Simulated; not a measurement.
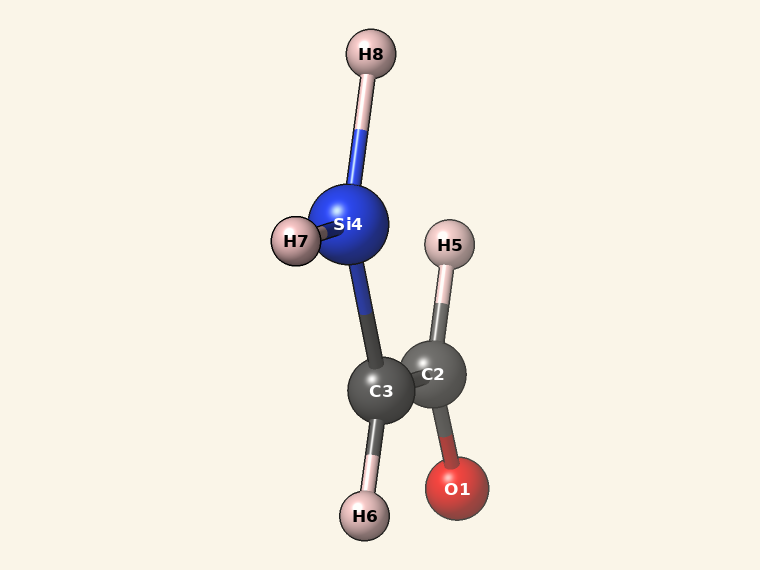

C2 lies behind C3. The molecule seen a little off the C3–C2 bond, C3 in front. Atoms fade into the background with distance from the viewer. The geometry was computed by an optimisation with PBE-D4/def2-SVP. No frequency run is at hand to confirm it as a minimum.

Q: What is the torsion angle Si4–C3–C2–O1? The sign is positive where the front bond must turn clockwise to cover the back bond.

A: 180°, antiperiplanar (anti).

The run behind this (8 atoms in its input) took 7 s (wall time) on 2 threads of Arm Neoverse V1. The host was shared, and the program was a development build.
